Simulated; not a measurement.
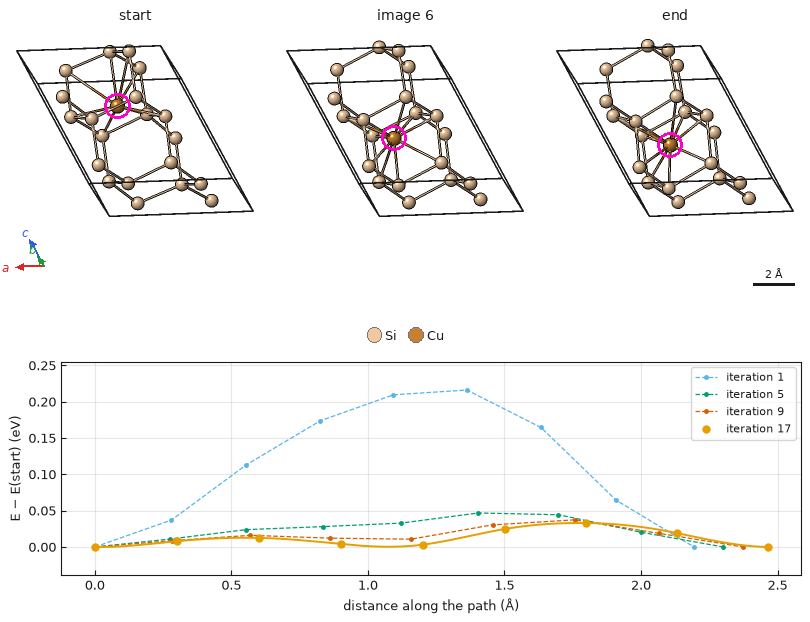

NEB run on Si with an interstitial Cu (17 atoms in the cell). Images are numbered from 0 (start) to 8 (end). The plot follows the band through its iterations. A ball-and-stick model of the reduced simulation cell (origin moved), seen from a free direction. The moving atom is ringed, with any periodic copies. Lengths and directions refer to the drawn axes. Bonds to atoms that aren't drawn are left out.

These are results of an electronic-structure code, DFT PBE, scalar-relativistic, plane waves, PAW, not measurements. Set-up: plane-wave cutoff 420 eV; k-point mesh 2 × 2 × 2; Fermi-Dirac smearing 0.05 eV; spin collinear; 7 movable images; climbing image; force threshold 0.03 eV/Å; iteration limit 25; optimiser L-BFGS; starting path by image-dependent pair potential.

Q: Did the band converge, and can the barrier be trusted?

A: The run is converged, with reservations. The band converged in 17 iterations. The climbing image converged on the top of the path. A check of its curvatures found one unstable direction (−0.21 eV/Å²), as a transition state must have. The first iteration put the highest image at 0.216 eV. The two ends have the same energy, and the highest point, image 6, lies 0.033 eV above the start.

Limits of the set-up: the k-point mesh is coarse for a cell with partly filled bands; the periodic images lie only 7.7 Å apart, so the values are limited by the cell's size.

PAW datasets: the set soft_1.

Run time: the PBE path search behind this (17 atoms in its input) took 11 min of wall time on 2 threads of Arm Neoverse V2, with a peak memory of 1.8 GiB. Launch command: `dft run input.yaml --threads 2 --pin off --max-ram 5120MiB --backend cpu --events-out ev --progress --plain --runs-dir out`. The host was shared with other jobs. The program was a development build.
